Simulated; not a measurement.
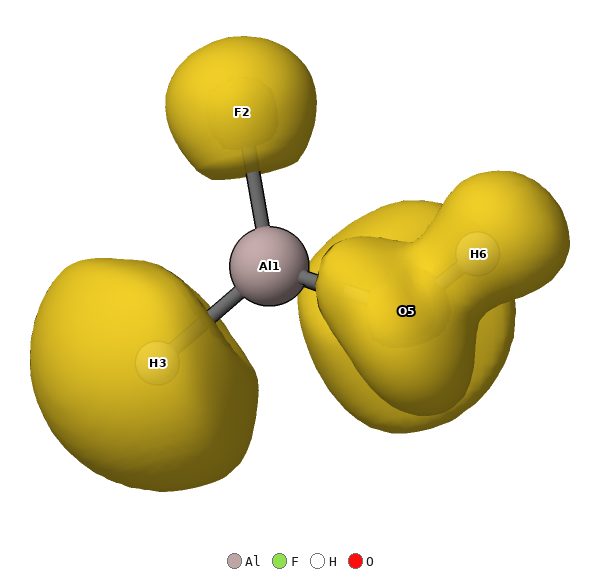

AlFH₃O (doublet). Isosurface of the electron localisation function at 0.75 (yellow), seen at a tilt. Only the valence region is drawn (cores and ρ < 0.01 e/Å³ removed).

All numbers below come from UKS B3LYP/def2-SVP.

Input

```
crystal:
  periodic: [false, false, false]
  atoms:
    - { symbol: Al, position_ang: [0.304621, -0.170039, 0.800768] }
    - { symbol: F, position_ang: [0.193644, -1.748816, 1.345679] }
    - { symbol: H, position_ang: [1.327649, 0.42306, -0.226981] }
    - { symbol: H, position_ang: [-1.346372, 0.442784, 0.616634] }
    - { symbol: O, position_ang: [-0.278968, 0.484022, 2.31479] }
    - { symbol: H, position_ang: [-0.714974, -0.23211, 2.806212] }
magnetization:
  spin_polarized: true
  initial_magnetization: 1
basis:
  gaussian: { orbitals: def2-SVP }
hamiltonian:
  xc: b3lyp
relax:
  f_tol: 0.03
  max_steps: 50
output:
  orbitals: {}
```

Run with:

```sh
dft run input.yaml --threads 1 --pin off --max-ram 2048MiB --backend cpu --events-out ev --progress --plain --runs-dir out
```

The fields are those of the run's last geometry, not of the input's.

Q: What do the ELF domains correspond to?

A: At this value the surface marks out two regions around hydrogen nuclei, one region wrapped around F (its valence shell) and one joined region spread over several atoms (H, O), in which their bonds and any lone pairs are merged.

Values along some short contacts:
Al–F (1.67 Å): the ELF peaks at about 0.85 in the valence shell of F, 0.6 Å from its nucleus, and is about 0.20 at the midpoint. Al–O (1.75 Å): the ELF peaks at about 0.90 in the valence shell of O, 0.6 Å from its nucleus, and is about 0.40 at the midpoint.

The B3LYP/def2-SVP relaxation behind this (6 atoms in its input) took 28 s on one thread of Arm Neoverse V1, with a peak memory of 0.15 GiB. The host was shared with other jobs. The program was a development build.
